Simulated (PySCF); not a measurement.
# What a change does: single-point calculation on HgF2

System: HgF2 (Hg(F)2).
Method of the first run: RKS PBE0, Hg def2-SVP with ECP60, F def2-SVP; non-relativistic Hamiltonian with a scalar-relativistic core potential; density fitting (PySCF 2.14.0).

Text and figures count atoms from 1; the logs count them from 0 in places.

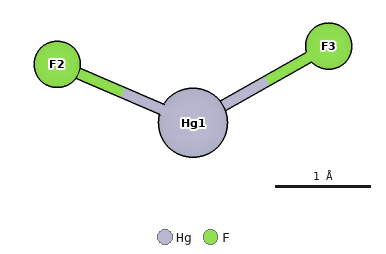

The input geometry (ball-and-stick view, seen at a tilt; atoms are numbered from 1 in the order of the input). Sticks mark near contacts. Bond lengths as drawn: F–Hg 1.75 Å.

**Input file, the first run**
```python
mol = gto.M(atom='''
Hg     0.00000     0.00000     0.00000
F      1.60140     0.00000     0.71670
F     -1.60140     0.00000     0.71670''',
    basis={'Hg': 'def2-SVP', 'F': 'def2-SVP'},
    ecp={'Hg': 'def2-SVP'},
    charge=0, spin=0)
mf = dft.RKS(mol, xc='PBE0')
mf.grids.atom_grid = (50, 194)  # f atoms: at least (60, 302), unpruned
mf = mf.density_fit()  # Hg def2-universal-JKFIT, F def2-universal-JKFIT
mf.conv_tol = 1e-08; mf.max_cycle = 55
mf.kernel(dm0)
```

The script is an equivalent of the set-up of the self-consistent field. The run itself was carried out by a driver, which started from the orbitals of the step before it where there was one and computed the further properties.

Launched with:
```bash
OMP_NUM_THREADS=2 python <driver script>
```

Hardware: 2 threads of Arm Neoverse V1, 112 GiB of memory available, shared host.

**Output (the first run)**
```
init E= -364.030003570058
  HOMO = 0.0125911766776348  LUMO = 0.0394154835839409  gap/eV = 0.72993
cycle= 1 E= -349.322842715528  delta_E= 14.7  |g|= 4.12  |ddm|= 4.64
  HOMO = -0.336256580047585  LUMO = -0.240787491679995  gap/eV = 2.59785
cycle= 2 E= -348.703811709945  delta_E= 0.619  |g|= 4.61  |ddm|= 5.68
  HOMO = -0.4137675991071  LUMO = -0.144996710451167  gap/eV = 7.31363
cycle= 3 E= -352.634664082832  delta_E= -3.93  |g|= 0.55  |ddm|= 3.07
  HOMO = -0.298480201023608  LUMO = -0.0753744834177112  gap/eV = 6.07102
cycle= 4 E= -352.695462603858  delta_E= -0.0608  |g|= 0.177  |ddm|= 0.757
  HOMO = -0.324226477362537  LUMO = -0.0899246405395324  gap/eV = 6.37568
cycle= 5 E= -352.701066442651  delta_E= -0.0056  |g|= 0.0335  |ddm|= 0.237
  HOMO = -0.318705860005956  LUMO = -0.0841994725243715  gap/eV = 6.38124
cycle= 6 E= -352.701324602312  delta_E= -0.000258  |g|= 0.0121  |ddm|= 0.0486
  HOMO = -0.31951287018099  LUMO = -0.0840399353269987  gap/eV = 6.40754
cycle= 7 E= -352.701347311586  delta_E= -2.27e-05  |g|= 0.00305  |ddm|= 0.0108
  HOMO = -0.319903978696921  LUMO = -0.0843374676315349  gap/eV = 6.41009
cycle= 8 E= -352.701348871784  delta_E= -1.56e-06  |g|= 0.000868  |ddm|= 0.00289
  HOMO = -0.320012961998096  LUMO = -0.0843470940158717  gap/eV = 6.41279
cycle= 9 E= -352.701349015614  delta_E= -1.44e-07  |g|= 9.76e-05  |ddm|= 0.000768
  HOMO = -0.320022778244294  LUMO = -0.0843455963628692  gap/eV = 6.41310
cycle= 10 E= -352.701349017572  delta_E= -1.96e-09  |g|= 9.31e-06  |ddm|= 9.39e-05
  HOMO = -0.320021363505113  LUMO = -0.0843455946351312  gap/eV = 6.41306
Extra cycle  E= -352.701349017555  delta_E= 1.72e-11  |g|= 1.38e-05  |ddm|= 1.83e-05
converged SCF energy = -352.701349017555
```

The input of the second run differs as follows (lines with − go, lines with + come):
```diff
-F      1.60140     0.00000     0.71670
-F     -1.60140     0.00000     0.71670''',
+F      1.91663     0.00000     0.00000
+F     -1.91663     0.00000     0.00000''',
```

Predict how the results change.

With the same method and basis, the second run lies 57.8 kcal/mol lower. The HOMO goes from −8.71 to −9.86 eV. The LUMO goes from −2.30 to −2.15 eV. The dipole moment goes from 2.08 to 0.00 D. The number of SCF iterations is the same.

**Output (the second run)**
```
init E= -363.756980631305
  HOMO = -0.00447814010879935  LUMO = 0.0580774817941098  gap/eV = 1.70223
cycle= 1 E= -348.689458597065  delta_E= 15.1  |g|= 4.32  |ddm|= 4.67
  HOMO = -0.193329503871025  LUMO = -0.18215374590936  gap/eV = 0.30411
cycle= 2 E= -348.113448553035  delta_E= 0.576  |g|= 4.76  |ddm|= 5.94
  HOMO = -0.425109989265021  LUMO = -0.162593991483607  gap/eV = 7.14342
cycle= 3 E= -352.702987755368  delta_E= -4.59  |g|= 0.624  |ddm|= 3.67
  HOMO = -0.35158682334074  LUMO = -0.0720907389778205  gap/eV = 7.60548
cycle= 4 E= -352.785807657953  delta_E= -0.0828  |g|= 0.197  |ddm|= 0.876
  HOMO = -0.368290295604778  LUMO = -0.088468463457879  gap/eV = 7.61434
cycle= 5 E= -352.792855527578  delta_E= -0.00705  |g|= 0.0466  |ddm|= 0.281
  HOMO = -0.361160995870385  LUMO = -0.0778655677258477  gap/eV = 7.70886
cycle= 6 E= -352.79340553991  delta_E= -0.00055  |g|= 0.00937  |ddm|= 0.0644
  HOMO = -0.362031809035452  LUMO = -0.0787421245308551  gap/eV = 7.70870
cycle= 7 E= -352.793422394428  delta_E= -1.69e-05  |g|= 0.00171  |ddm|= 0.0137
  HOMO = -0.362309215342714  LUMO = -0.0789051272647896  gap/eV = 7.71182
cycle= 8 E= -352.793422997832  delta_E= -6.03e-07  |g|= 0.000341  |ddm|= 0.00192
  HOMO = -0.362357153118  LUMO = -0.0789095251063685  gap/eV = 7.71300
cycle= 9 E= -352.793423021638  delta_E= -2.38e-08  |g|= 2.34e-05  |ddm|= 0.000304
  HOMO = -0.362356737678925  LUMO = -0.078910094595944  gap/eV = 7.71298
cycle= 10 E= -352.793423021743  delta_E= -1.05e-10  |g|= 2.92e-06  |ddm|= 2.65e-05
  HOMO = -0.362355920582246  LUMO = -0.0789099215166651  gap/eV = 7.71296
Extra cycle  E= -352.793423021741  delta_E= 1.99e-12  |g|= 4.9e-06  |ddm|= 7.07e-06
converged SCF energy = -352.793423021741
```

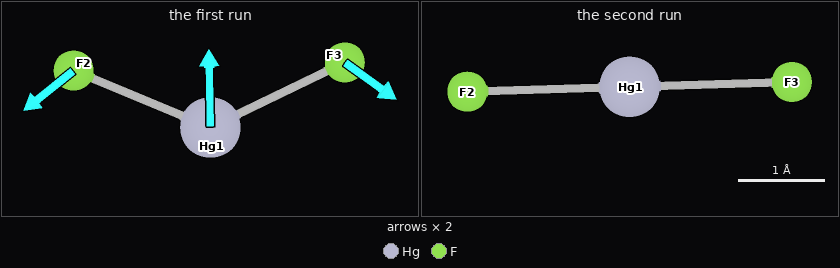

The two input geometries at one scale (ball-and-stick view, seen at a tilt). The teal arrows on the first give the shifts of the atoms after the best rigid fit, magnified 2 times. The atom that moves furthest after the best rigid fit is Hg1 (0.48 Å). By element the largest moves are Hg 0.48 Å, F 0.40 Å. Among the contacts that change: Hg1–F2 1.754 → 1.917 Å.

**The two runs side by side**

| quantity | the first run | the second run |
| --- | --- | --- |
| outcome | converged | converged |
| total energy (hartree) | −352.701349 | −352.793423 |
| HOMO (eV) | −8.71 | −9.86 |
| LUMO (eV) | −2.30 | −2.15 |
| dipole moment (D) | 2.08 | 0.00 |
| SCF iterations | 10 | 10 |
| basis functions | 60 | 60 |

Run times: of two timed runs behind this (inputs of 3 atoms), the shorter took 0.5 s of wall time and the longer 1.2 s, on 2 threads of Arm Neoverse V1. The machines were shared with other jobs, which can slow a run.
